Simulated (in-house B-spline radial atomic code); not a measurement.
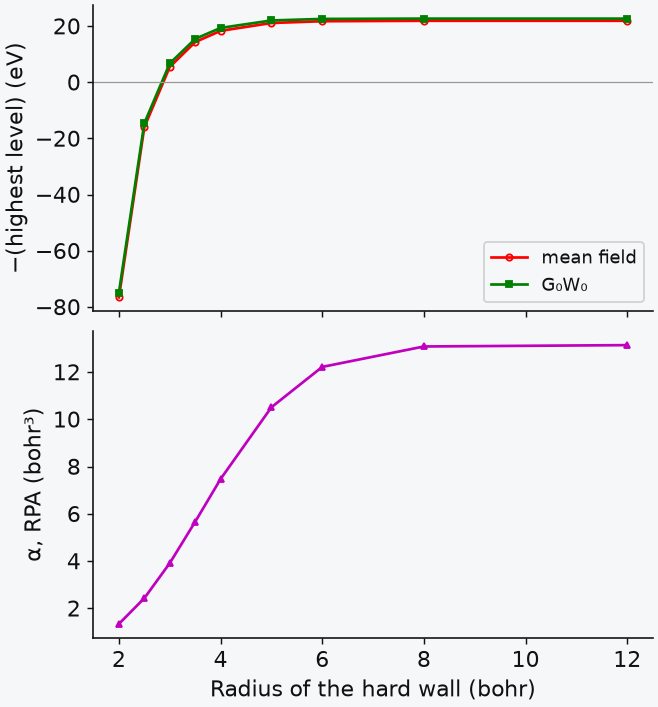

Fr⁺ ([Xe] 4f¹⁴ 5d¹⁰ 6s² 6p⁶) confined in a hard spherical wall, Hartree-Fock start. All-electron spherical atom, scalar X2C, no spin-orbit coupling, Breit or QED terms; computed with a B-spline radial code.

Describe the effect of the wall.

As the wall closes from 12 to 2 bohr, the mean-field binding energy of 6p goes from 21.90 to −76.61 eV, so the level rises above zero, and the G₀W₀ value from 22.67 (at 12 bohr) to −74.92 eV (at 2 bohr). The RPA-screened polarisability falls from 13.1 to 1.34 bohr³, and the RPA correlation energy goes from −7.26 to −7.62 hartree.

Caveat: relativistic terms absent here (spin-orbit coupling, Breit, QED) can be large for so heavy or highly charged an atom or ion.

Time and hardware: 8 timed runs behind this took 6.7 to 9.4 s of wall time each (median 7.2 s), on one thread of Arm Neoverse N1. The hosts were shared, so the times are rough.
